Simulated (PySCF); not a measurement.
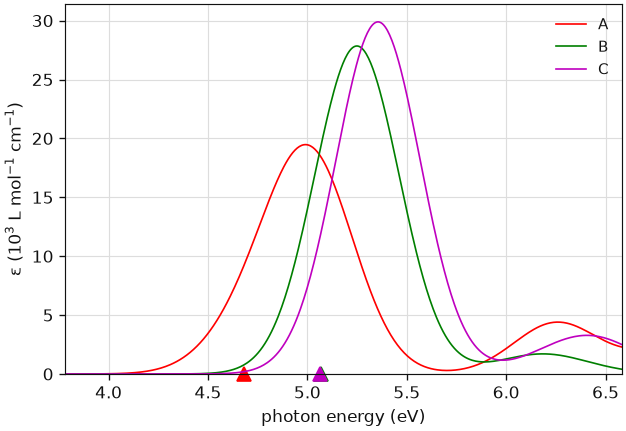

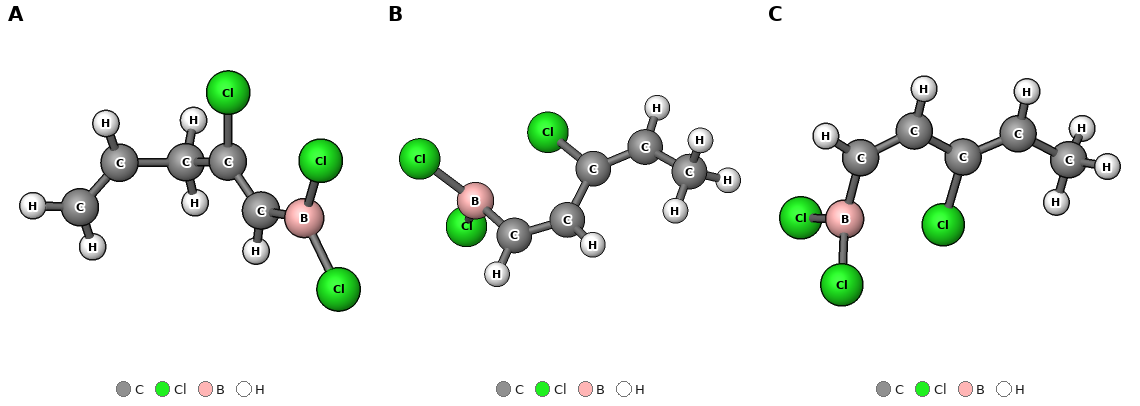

Related molecules: A is C₅H₆BCl₃, SMILES C=CC/C(Cl)=C/B(Cl)Cl; B is C₅H₆BCl₃, SMILES C/C=C(Cl)\C=C/B(Cl)Cl; C is C₅H₆BCl₃, SMILES C/C=C(Cl)/C=C\B(Cl)Cl. Vertical TDDFT absorption, PBE0/def2-SVPD with PySCF 2.14.0, at a GFN2-xTB geometry (no frequency check); Gaussians of 1/e half-width 0.30 eV, triangles mark S1, and the range ends where the computed states of one molecule run out.

How does the lowest singlet move?

Answer. A: 4.68 eV (f = 0.058, mixed, the largest part being HOMO → LUMO (42 %)); B: 5.07 eV (f = 0.000, mainly HOMO → LUMO+1 (98 %)); C: 5.06 eV (f = 0.001, mainly HOMO → LUMO+1 (99 %)). From A to B it shifts 0.38 eV to the blue, but one of these states is bright and the other nearly dark, so it isn't one band that moves. From A to C it shifts 0.38 eV to the blue, but one of these states is bright and the other nearly dark, so it isn't one band that moves.

And the brightest state of each within the range drawn?

Answer. A: S3 at 5.07 eV, f = 0.19; B: S2 at 5.25 eV, f = 0.52; C: S2 at 5.36 eV, f = 0.55.

Caveats, for all or some of the runs: core orbitals are frozen in the response; one conformer of a flexible molecule; the tight-binding geometry is rougher than a DFT one and adds to the error.

Run times: 3 timed runs behind this (TDDFT PBE0/def2-SVPD; inputs of 15 atoms) needed 66 to 76 s of wall time each, on one thread of Arm Neoverse V1. The hosts were shared with other jobs, which can slow a run.
